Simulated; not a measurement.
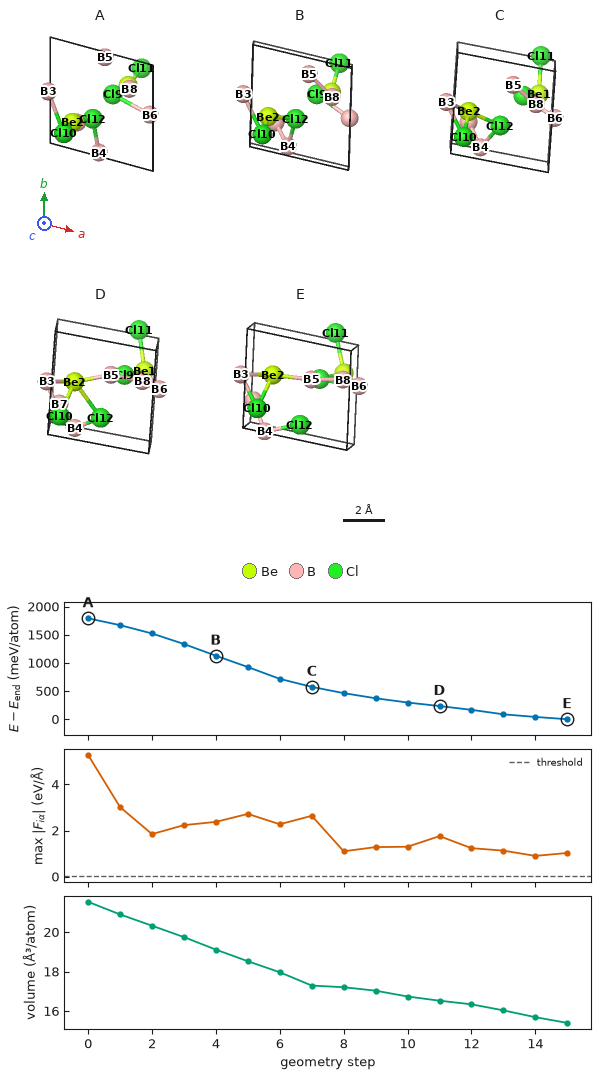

Frames of a relaxation of solid BeB$_{3}$Cl$_{2}$ (a generated structure, set up in P1) (coarse preliminary run), marked on the history of the run. A ball-and-stick model of the cell of the calculation, seen along the c axis.

Computed with DFT PBE, scalar-relativistic, plane waves, PAW. Set-up: plane-wave cutoff 420 eV; k-point mesh 4 × 4 × 2; occupations gaussian; smearing width 0.2 eV; no spin polarisation; cell and atoms relaxed; force threshold 0.025 eV/Å; at most 60 steps.

Question: Describe the path.

Answer: The run was cut off at its time limit before the relaxation converged, so the last structure is only a point on the way. After 15 geometry steps the energy has fallen by 1791 meV per atom. Largest force component: 5.3 eV/Å at the start, 1 eV/Å at the end. Pressure: −0.51 GPa at the start and −0.67 GPa at the end. The atom that moves furthest relative to the cell is B5 (1.98 Å roughly along [1 −2 −1]). Largest moves by element: B 1.98 Å, Be 1.56 Å, Cl 1.25 Å. The drawn cell changes as follows: a 5.254 → 5.246 Å (−0.2 %), b 5.282 → 4.953 Å (−6.2 %), c 9.863 → 7.485 Å (−24.1 %), α 100.1° → 102.2°, β 96.2° → 98.5°, γ 103.8° → 98.3°; the volume changes by −28.5 %. Among the contacts that change: Cl9–Cl11 4.771 → 2.838 Å, Be2–B5 3.819 → 1.913 Å, Be2–B8 3.771 → 1.875 Å, B5–Cl10 2.546 → 4.279 Å. New near contacts form: B3–B8 (2.85 → 1.63 Å), B4–B6 (3.34 → 1.73 Å), B4–B7 (2.93 → 1.78 Å), B5–B8 (2.58 → 1.59 Å). Near contacts open: Be2–Cl12 (1.64 → 3.02 Å). Bond angles that change, for instance: Cl9–Be1–Cl11 164.7° → 96.4°, Be2–Cl10–B3 95.5° → 61.4°, Be1–Cl9–B6 96.5° → 70.4°. The space group stays P1 (No. 1). The run took 4.9 min on 1 thread of Arm Neoverse V2, with other jobs on the host, peak memory 0.48 GiB. From step 0 to 4: B4 moves most (0.70 Å), volume −11.2 %, energy −664 meV per atom. From step 4 to 7: B7 moves most (0.51 Å), volume −9.5 %, energy −553 meV per atom. From step 7 to 11: Cl12 moves most (0.62 Å), volume −4.4 %, energy −341 meV per atom. From step 11 to 15: B4 moves most (0.61 Å), volume −6.8 %, energy −234 meV per atom.
